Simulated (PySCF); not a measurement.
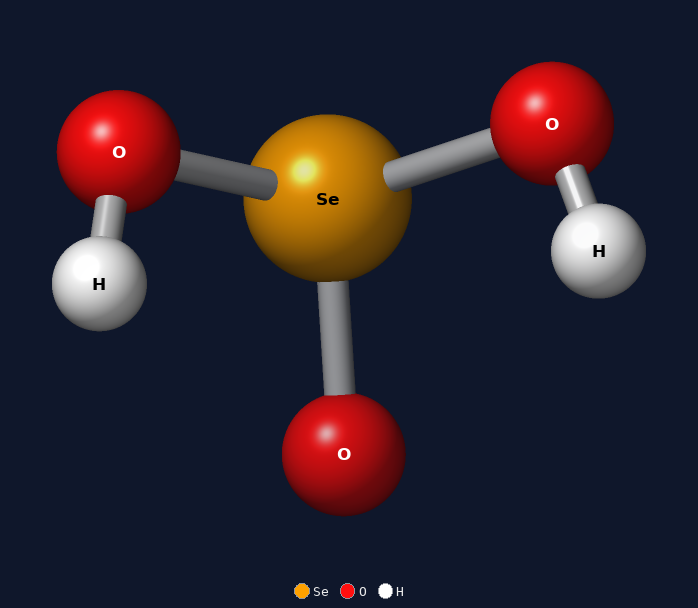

A ball-and-stick model of a molecule.

The computed structure is the end point of a B3LYP/def2-SVP optimisation.

**What is the molecular formula?**

H₂O₃Se, 6 atoms: 2 hydrogen, 3 oxygen and 1 selenium.

**Count the bonded pairs by element.**

3 O–Se, 2 O–H. Sticks follow a distance rule.

**Which point group does it belong to?**

Cs.

**How many atoms are distinct by symmetry?**

4: 1 Se, 1 O, 2 O, 2 H.

The parts below concern this one geometry. Atoms keep their numbers from picture to picture.

**Geometry**

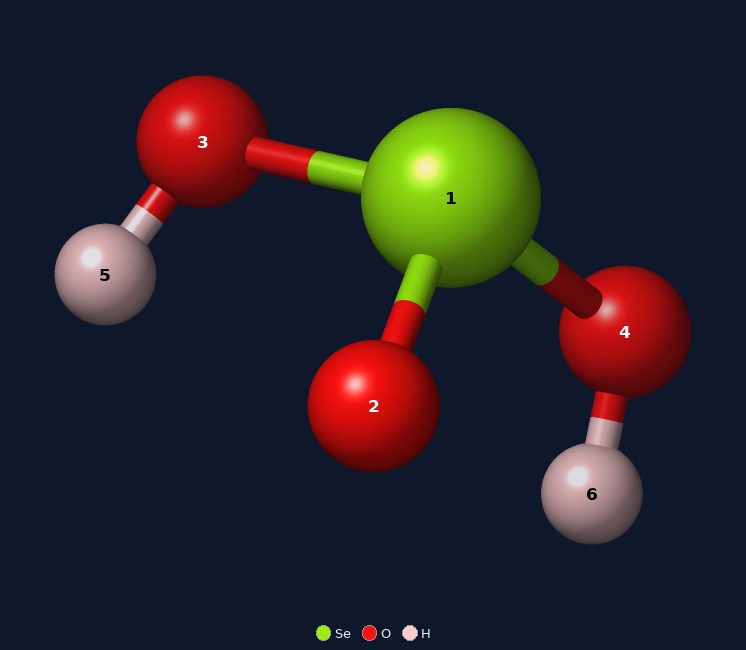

Atoms carry their numbers in the input.

What are the angles O2–Se1–O3, O3–Se1–O4, Se1–O3–H5?

```
    angle  degrees
O2–Se1–O3    103.5
O3–Se1–O4     99.5
Se1–O3–H5    106.7
```

**Bond orders**

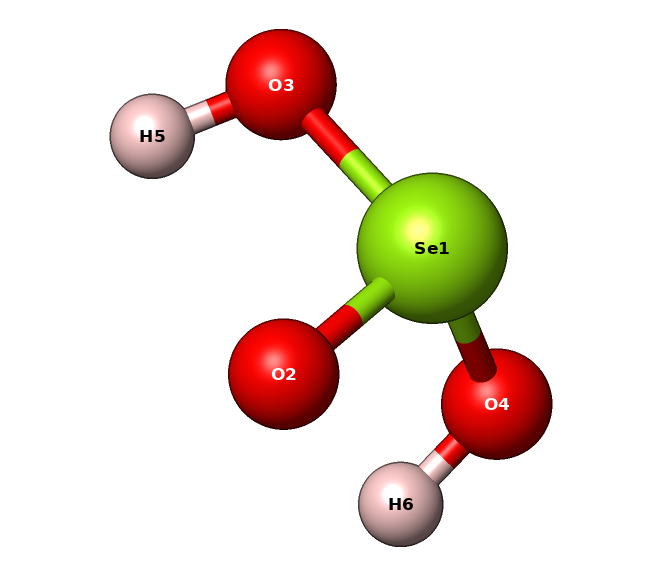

Every bond is drawn as one stick. Method: B3LYP/def2-SVP (PySCF 2.14.0).

**Which bond has the highest Mayer bond order?**

Se1–O2, 1.72, at a length of 1.619 Å.

List the Mayer bond orders of Se1–O2, Se1–O3, O3–H5 (one bond of each equivalent set).

```
  bond  Mayer order  length (Å)
Se1–O2         1.72       1.619
Se1–O3         0.94       1.801
 O3–H5         0.95       0.976
```

**Electronic properties**

Level of theory: RKS-based B3LYP, Se def2-SVP, O def2-SVP, H def2-SVP; non-relativistic; density fitting (PySCF 2.14.0).

**Give the dipole moment at this level.**

0.56 D.

**Give the LUMO energy (Kohn–Sham orbital) at this level.**

−0.70 eV.

**Give the HOMO energy (Kohn–Sham orbital) at this level.**

−7.95 eV.

**Give the harmonic zero-point energy at this level.**

79.2 kJ/mol.

**Charges**

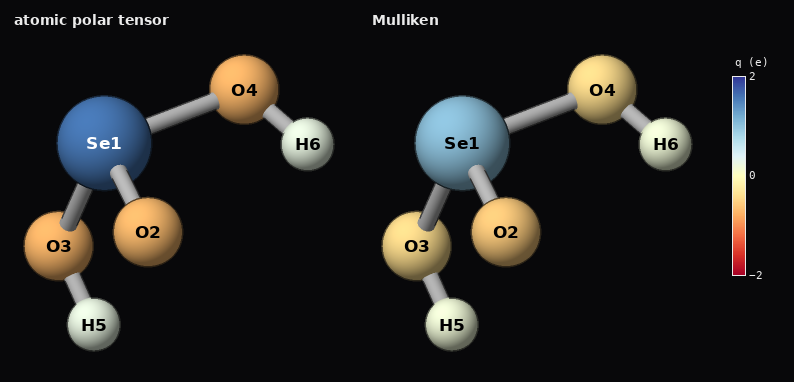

Atomic charges of one calculation by 2 schemes, on one colour scale. Level of theory: B3LYP/def2-SVP (PySCF 2.14.0).

**Which scheme gives the most polar picture (largest mean size of the charges)?**

The atomic polar tensor charges are the largest in size here.

**On which atom do the schemes disagree most?**

On Se1 (from 1.01 to 1.58 e).

List the charges (e), one line for each set of equivalent atoms.

| atom | atomic polar tensor | Mulliken |
| --- | --- | --- |
| Se1 | 1.58 | 1.01 |
| O2 | −0.67 | −0.55 |
| O3, O4 | −0.71 | −0.41 |
| H5, H6 | 0.26 | 0.19 |

**Vibrations**

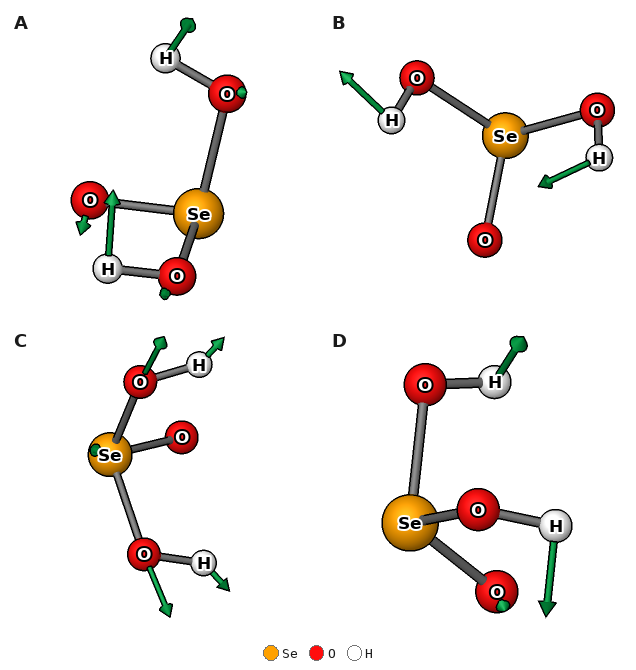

4 normal modes of one molecule or complex, as arrows. Harmonic vibrations computed with RKS-based B3LYP, Se def2-SVP, O def2-SVP, H def2-SVP; non-relativistic; density fitting (PySCF 2.14.0) at a stationary point of the same level.

**Match the panels to the wavenumbers 176 cm⁻¹, 368 cm⁻¹, 641 cm⁻¹, 1005 cm⁻¹.**

A: 368 cm⁻¹
B: 1005 cm⁻¹, H–O–Se bending
C: 641 cm⁻¹, in-phase stretching of 2 O–Se bonds
D: 176 cm⁻¹

Mulliken values depend strongly on the basis set and can even reverse the polarity of a bond.

The PySCF run behind this (6 atoms in its input) needed 91 s of wall time on 2 threads of Arm Neoverse N1. The host was shared with other jobs, which can slow a run.
